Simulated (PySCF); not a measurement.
# Geometry relaxation, with input and output: SiH$_{3}$O (part 1 of 2)

- system: SiH$_{3}$O, multiplicity 2
- method: PBE0/def2-TZVP, UKS, dispersion D4 (PySCF 2.14.0)

Figures and captions count atoms from 1; the log counts them from 0 in places.

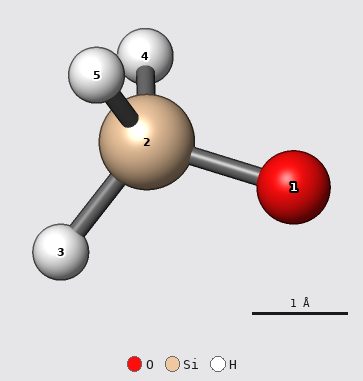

The structure as given in the input (ball-and-stick view, seen at a tilt; atoms are numbered from 1 in the order of the input).

### Results in brief

```tsv
quantity	value
outcome	converged
total energy	−366.298070 hartree
dispersion energy	−0.001561 hartree
basis functions	86
⟨S²⟩	0.755
dipole moment	1.67 D
hardware	1 thread of Arm Neoverse V1, 24 GiB of memory available, shared host
wall time	4.4 min
peak memory	0.83 GiB
```

### Input (run.py)
```python
from pyscf import gto, dft
from pyscf.geomopt.geometric_solver import kernel as optimise

mol = gto.M(
    atom='start.xyz',
    basis='def2-tzvp',
    max_memory=1860,
    verbose=3,
    spin=1,
    charge=0,
)

mf = dft.UKS(mol)
mf.xc = 'pbe0'
mf = mf.density_fit(auxbasis='def2-universal-jkfit')
mf.conv_tol = 1e-09
mf.grids.level = 4
mf.max_cycle = 100
mf.disp = 'd4'
converged, mol_eq = optimise(mf, maxsteps=80)
print('converged:', converged)
print(mol_eq.tostring())

mf.reset(mol_eq)
mol = mol_eq
mf.kernel()
e_tot = mf.e_tot
print(f'total energy: {e_tot:.8f} hartree')
```

### File start.xyz
```
5

O      0.624199    -1.017910     0.422443
Si    -0.028155     0.344791    -0.188586
H     -1.133593     0.045982    -1.143949
H      1.055840     1.063857    -0.888169
H     -0.604071     1.206241     0.859557
```

Command:
```bash
OMP_NUM_THREADS=1 python run.py
```

### Log
```
#|     Arguments passed to driver run_optimizer():      |#
customengine              <pyscf.geomopt.geometric_solver.PySCFEngine object>
maxiter                   80
----------------------------------------------------------
Custom engine selected.
Bonds will be generated from interatomic distances less than 1.20 times sum of covalent radii
15 internal coordinates being used (instead of 15 Cartesians)
Internal coordinate system (atoms numbered from 1):
Distance 1-2
Distance 2-3
Distance 2-4
Distance 2-5
Angle 1-2-3
Angle 1-2-4
Angle 1-2-5
Angle 3-2-4
Angle 3-2-5
Angle 4-2-5
Translation-X 1-5
Translation-Y 1-5
Translation-Z 1-5
Rotation-A 1-5
Rotation-B 1-5
Rotation-C 1-5
<class 'geometric.internal.Distance'> : 4
<class 'geometric.internal.Angle'> : 6
<class 'geometric.internal.TranslationX'> : 1
<class 'geometric.internal.TranslationY'> : 1
<class 'geometric.internal.TranslationZ'> : 1
<class 'geometric.internal.RotationA'> : 1
<class 'geometric.internal.RotationB'> : 1
<class 'geometric.internal.RotationC'> : 1
> ===== Optimization Info: ====
> Job type: Energy minimization
> Maximum number of optimization cycles: 80
> Initial / maximum trust radius (Angstrom): 0.100 / 0.300
> Convergence Criteria:
> Will converge when all 5 criteria are reached:
>  |Delta-E| < 1.00e-06
>  RMS-Grad  < 3.00e-04
>  Max-Grad  < 4.50e-04
>  RMS-Disp  < 1.20e-03
>  Max-Disp  < 1.80e-03
> === End Optimization Info ===

Geometry optimization cycle 1
Cartesian coordinates (Angstrom)
 Atom        New coordinates             dX        dY        dZ
   O   0.624199  -1.017910   0.422443    0.000000  0.000000  0.000000
  Si  -0.028155   0.344791  -0.188586    0.000000  0.000000  0.000000
   H  -1.133593   0.045982  -1.143949    0.000000  0.000000  0.000000
   H   1.055840   1.063857  -0.888169    0.000000  0.000000  0.000000
   H  -0.604071   1.206241   0.859557    0.000000  0.000000  0.000000

WARN: Mole.unit (angstrom) is changed to Bohr

WARN: HOMO -0.349457312920053 >= LUMO -0.349457312920055

converged SCF energy = -366.294487077371  <S^2> = 0.7548422  2S+1 = 2.0048364
--------------- DFUKS_Scanner gradients ---------------
         x                y                z
0 O     0.0006495024     0.0188842329    -0.0118915934
1 Si    -0.0016934930    -0.0178683545     0.0177518230
2 H    -0.0007330166     0.0045286473    -0.0008770503
3 H     0.0010441769    -0.0059007991     0.0030341166
4 H     0.0007335179     0.0003512096    -0.0080310738
----------------------------------------------
cycle 1: E = -366.294487077  dE = -366.294  norm(grad) = 0.0356063
Step    0 : Gradient = 1.592e-02/2.524e-02 (rms/max) Energy = -366.2944870774
Hessian Eigenvalues: 5.00000e-02 5.00000e-02 5.00000e-02 ... 1.79154e-01 1.80638e-01 4.58808e-01

Geometry optimization cycle 2
Cartesian coordinates (Angstrom)
 Atom        New coordinates             dX        dY        dZ
   O   0.554570  -1.042440   0.458821   -0.069629 -0.024530  0.036378
  Si   0.000935   0.362294  -0.213312    0.029090  0.017503 -0.024726
   H  -1.112648   0.013207  -1.140823    0.020945 -0.032775  0.003126
   H   1.055107   1.129226  -0.929616   -0.000733  0.065369 -0.041447
   H  -0.583780   1.180942   0.886955    0.020291 -0.025299  0.027398
converged SCF energy = -366.297420532245  <S^2> = 0.75483012  2S+1 = 2.0048243
--------------- DFUKS_Scanner gradients ---------------
         x                y                z
0 O     0.0001890011     0.0030261675    -0.0020755529
1 Si     0.0020309887    -0.0057493160     0.0032762834
2 H    -0.0014171561     0.0017066115     0.0006390669
3 H     0.0011329372     0.0002026227    -0.0004388387
4 H    -0.0019445275     0.0008305598    -0.0014012476
----------------------------------------------
cycle 2: E = -366.297420532  dE = -0.00293345  norm(grad) = 0.00864268
Step    1 : Displace = 5.976e-02/8.217e-02 (rms/max) Trust = 1.000e-01 (=) Grad = 3.865e-03/6.922e-03 (rms/max) E (change) = -366.2974205322 (-2.933e-03) Quality = 1.134
Hessian Eigenvalues: 4.99999e-02 5.00000e-02 5.00000e-02 ... 1.79885e-01 1.91757e-01 4.47290e-01

Geometry optimization cycle 3
Cartesian coordinates (Angstrom)
 Atom        New coordinates             dX        dY        dZ
   O   0.534185  -1.040209   0.465572   -0.020385  0.002231  0.006751
  Si  -0.002011   0.371584  -0.219906   -0.002946  0.009291 -0.006593
   H  -1.101078  -0.004500  -1.152590    0.011570 -0.017708 -0.011768
   H   1.047390   1.140120  -0.934457   -0.007716  0.010894 -0.004841
   H  -0.563756   1.175203   0.903461    0.020025 -0.005739  0.016506
converged SCF energy = -366.297672768034  <S^2> = 0.75467956  2S+1 = 2.0046741
--------------- DFUKS_Scanner gradients ---------------
         x                y                z
0 O    -0.0003159246     0.0004326518    -0.0005763867
1 Si     0.0019628729    -0.0007237023     0.0002724633
2 H    -0.0006553320     0.0001009644     0.0004208969
3 H    -0.0000314800    -0.0000668800     0.0000221284
4 H    -0.0009642193     0.0002741502    -0.0001454608
----------------------------------------------
cycle 3: E = -366.297672768  dE = -0.000252236  norm(grad) = 0.00259208
Step    2 : Displace = 2.048e-02/2.624e-02 (rms/max) Trust = 1.414e-01 (+) Grad = 1.159e-03/2.110e-03 (rms/max) E (change) = -366.2976727680 (-2.522e-04) Quality = 1.231
Hessian Eigenvalues: 4.99958e-02 5.00000e-02 5.00000e-02 ... 1.83137e-01 1.87525e-01 4.44804e-01

Geometry optimization cycle 4
Cartesian coordinates (Angstrom)
 Atom        New coordinates             dX        dY        dZ
   O   0.530100  -1.037848   0.470179   -0.004085  0.002361  0.004607
  Si  -0.006802   0.372791  -0.221845   -0.004791  0.001207 -0.001939
   H  -1.097588  -0.008649  -1.160687    0.003490 -0.004149 -0.008097
   H   1.043205   1.142135  -0.935096   -0.004185  0.002015 -0.000639
   H  -0.553863   1.172519   0.909983    0.009893 -0.002685  0.006523
converged SCF energy = -366.297707543392  <S^2> = 0.75460477  2S+1 = 2.0045995
--------------- DFUKS_Scanner gradients ---------------
         x                y                z
0 O    -0.0002919471    -0.0003544378    -0.0003904417
1 Si     0.0007329061     0.0007129464     0.0003872546
2 H    -0.0001222502    -0.0004567558     0.0001625661
3 H    -0.0000850366    -0.0000222291    -0.0000005879
4 H    -0.0002363998     0.0001373967    -0.0001668795
----------------------------------------------
cycle 4: E = -366.297707543  dE = -3.47754e-05  norm(grad) = 0.0013853
Step    3 : Displace = 8.193e-03/1.179e-02 (rms/max) Trust = 2.000e-01 (+) Grad = 6.195e-04/1.093e-03 (rms/max) E (change) = -366.2977075434 (-3.478e-05) Quality = 1.291
Hessian Eigenvalues: 4.96384e-02 5.00000e-02 5.00000e-02 ... 1.82861e-01 2.21384e-01 4.50472e-01

Geometry optimization cycle 5
Cartesian coordinates (Angstrom)
 Atom        New coordinates             dX        dY        dZ
   O   0.530660  -1.033727   0.477939    0.000560  0.004121  0.007760
  Si  -0.011300   0.370870  -0.224894   -0.004498 -0.001922 -0.003049
   H  -1.097825  -0.006850  -1.168820   -0.000237  0.001799 -0.008133
   H   1.039944   1.141683  -0.935376   -0.003261 -0.000451 -0.000280
   H  -0.546067   1.167145   0.914484    0.007795 -0.005373  0.004500
converged SCF energy = -366.297738407061  <S^2> = 0.75456899  2S+1 = 2.0045638
--------------- DFUKS_Scanner gradients ---------------
         x                y                z
0 O    -0.0002774583    -0.0009834880    -0.0005286694
1 Si    -0.0000621018     0.0016234493     0.0010232265
2 H     0.0002520587    -0.0009023839    -0.0000440261
3 H    -0.0001410485     0.0000468962    -0.0000537438
4 H     0.0002265920     0.0002321642    -0.0004062384
----------------------------------------------
cycle 5: E = -366.297738407  dE = -3.08637e-05  norm(grad) = 0.002487
Step    4 : Displace = 7.743e-03/9.879e-03 (rms/max) Trust = 2.828e-01 (+) Grad = 1.112e-03/1.920e-03 (rms/max) E (change) = -366.2977384071 (-3.086e-05) Quality = 2.082
Eigenvalues below 1.0000e-05 (-1.9291e+00) - returning guess
Hessian Eigenvalues: 5.00000e-02 5.00000e-02 5.00000e-02 ... 1.73612e-01 1.75720e-01 4.11059e-01

Geometry optimization cycle 6
Cartesian coordinates (Angstrom)
 Atom        New coordinates             dX        dY        dZ
   O   0.534891  -1.029666   0.484525    0.004232  0.004061  0.006585
  Si  -0.011650   0.367374  -0.228166   -0.000350 -0.003496 -0.003272
   H  -1.102452   0.000054  -1.170916   -0.004626  0.006905 -0.002096
   H   1.040896   1.139358  -0.935772    0.000952 -0.002325 -0.000396
   H  -0.546171   1.161121   0.914162   -0.000103 -0.006025 -0.000321
converged SCF energy = -366.297793801496  <S^2> = 0.75460676  2S+1 = 2.0046015
--------------- DFUKS_Scanner gradients ---------------
         x                y                z
0 O    -0.0004098236    -0.0010603952    -0.0007955136
1 Si     0.0004798351     0.0015083479     0.0014111717
2 H     0.0001018896    -0.0009908244     0.0000280337
3 H    -0.0001723715     0.0001284157    -0.0000982434
4 H    -0.0000020191     0.0004308127    -0.0005556260
----------------------------------------------
cycle 6: E = -366.297793801  dE = -5.53944e-05  norm(grad) = 0.00282225
Step    5 : Displace = 6.582e-03/8.951e-03 (rms/max) Trust = 3.000e-01 (+) Grad = 1.262e-03/2.121e-03 (rms/max) E (change) = -366.2977938015 (-5.539e-05) Quality = 2.218
Eigenvalues below 1.0000e-05 (-4.3658e-02) - returning guess
Hessian Eigenvalues: 5.00000e-02 5.00000e-02 5.00000e-02 ... 1.74001e-01 1.75576e-01 4.09533e-01

Geometry optimization cycle 7
Cartesian coordinates (Angstrom)
 Atom        New coordinates             dX        dY        dZ
   O   0.539393  -1.023585   0.492893    0.004502  0.006081  0.008368
  Si  -0.013222   0.363836  -0.232529   -0.001572 -0.003539 -0.004363
   H  -1.107467   0.007563  -1.174802   -0.005016  0.007509 -0.003886
   H   1.041605   1.136346  -0.936222    0.000709 -0.003012 -0.000450
   H  -0.544662   1.153215   0.915031    0.001508 -0.007905  0.000869
converged SCF energy = -366.297873272539  <S^2> = 0.75464618  2S+1 = 2.0046408
--------------- DFUKS_Scanner gradients ---------------
         x                y                z
0 O    -0.0005105283    -0.0011570393    -0.0008386592
1 Si     0.0007983012     0.0015779332     0.0014632112
2 H     0.0000142181    -0.0010592716     0.0000846854
3 H    -0.0002375543     0.0001882302    -0.0000786233
4 H    -0.0000677567     0.0004662064    -0.0006413183
----------------------------------------------
cycle 7: E = -366.297873273  dE = -7.9471e-05  norm(grad) = 0.00307109
Step    6 : Displace = 8.155e-03/1.142e-02 (rms/max) Trust = 3.000e-01 (=) Grad = 1.373e-03/2.295e-03 (rms/max) E (change) = -366.2978732725 (-7.947e-05) Quality = 2.124
Eigenvalues below 1.0000e-05 (-1.5185e-02) - returning guess
Hessian Eigenvalues: 5.00000e-02 5.00000e-02 5.00000e-02 ... 1.74102e-01 1.75503e-01 4.10498e-01

Geometry optimization cycle 8
Cartesian coordinates (Angstrom)
 Atom        New coordinates             dX        dY        dZ
   O   0.544480  -1.016530   0.501665    0.005087  0.007055  0.008772
  Si  -0.015521   0.360211  -0.237036   -0.002300 -0.003625 -0.004507
   H  -1.112532   0.015540  -1.179504   -0.005065  0.007977 -0.004702
   H   1.042285   1.132485  -0.936733    0.000679 -0.003861 -0.000512
   H  -0.542888   1.144820   0.916547    0.001775 -0.008396  0.001515
converged SCF energy = -366.297958401667  <S^2> = 0.75469065  2S+1 = 2.0046852
--------------- DFUKS_Scanner gradients ---------------
         x                y                z
0 O    -0.0004796916    -0.0011325787    -0.0006307826
1 Si     0.0008109136     0.0014571026     0.0011191392
2 H    -0.0000331945    -0.0009466665     0.0001062032
3 H    -0.0002552330     0.0002359366    -0.0000318119
4 H    -0.0000466971     0.0004022045    -0.0005728182
----------------------------------------------
cycle 8: E = -366.297958402  dE = -8.51291e-05  norm(grad) = 0.00273247
Step    7 : Displace = 8.872e-03/1.247e-02 (rms/max) Trust = 3.000e-01 (=) Grad = 1.222e-03/2.008e-03 (rms/max) E (change) = -366.2979584017 (-8.513e-05) Quality = 1.916
Hessian Eigenvalues: 1.81069e-02 5.00000e-02 5.00000e-02 ... 1.74084e-01 1.75547e-01 4.09969e-01

Geometry optimization cycle 9
Cartesian coordinates (Angstrom)
 Atom        New coordinates             dX        dY        dZ
   O   0.585267  -0.955440   0.564135    0.040787  0.061090  0.062470
  Si  -0.035329   0.332031  -0.268450   -0.019808 -0.028180 -0.031414
   H  -1.147735   0.078746  -1.214412   -0.035203  0.063206 -0.034908
   H   1.048156   1.094559  -0.941626    0.005871 -0.037926 -0.004893
   H  -0.532724   1.079153   0.930011    0.010164 -0.065667  0.013464
converged SCF energy = -366.297352775473  <S^2> = 0.7551322  2S+1 = 2.0051256
```
